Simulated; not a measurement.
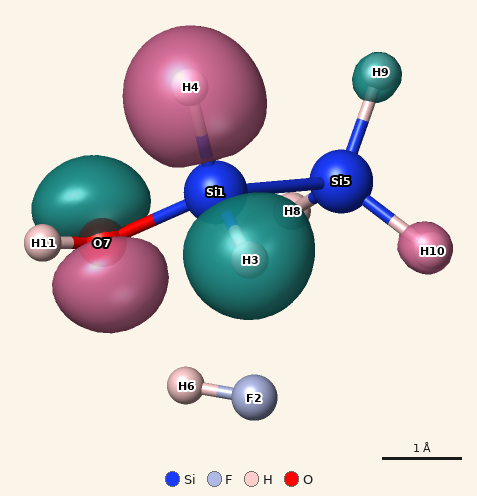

Figure 1: H6OSi2···HF. The HOMO−1 at ±0.15 Å⁻³ᐟ² (teal and pink are the two phases), seen at an oblique angle.

Not at a stationary point (largest force 1.0 eV/Å).

Theory: RKS BHLYP-D4/cc-pVDZ.

| atom | x (Å) | y (Å) | z (Å) |
| --- | --- | --- | --- |
| Si | -0.7355 | -0.4353 | -0.6729 |
| F | 1.5830 | 1.4344 | -0.4951 |
| H | -0.0498 | -0.6602 | -1.9720 |
| H | -1.9590 | -1.2873 | -0.6633 |
| Si | 0.6461 | -0.8634 | 1.1755 |
| H | 0.8735 | 1.9931 | -0.4096 |
| O | -1.2465 | 1.2216 | -0.5343 |
| H | 0.6595 | 0.3270 | 2.0625 |
| H | 0.1061 | -2.0162 | 1.9487 |
| H | 2.0245 | -1.1961 | 0.7404 |
| H | -1.9018 | 1.4824 | -1.1800 |

Q: Where does this orbital lie, and at what energy?

A: It lies mainly on O7 (about 35 %), Si1 (about 20 %), H4 (about 20 %) and H3 (about 15 %). Its energy is −10.01 eV.

Time and hardware: the BHLYP-D4/cc-pVDZ relaxation behind this (11 atoms in its input) needed 15 s of wall time on 2 threads of AMD EPYC 9R45 (Zen 5), with a peak memory of 0.23 GiB. The host was shared with other jobs. The program was a development build.
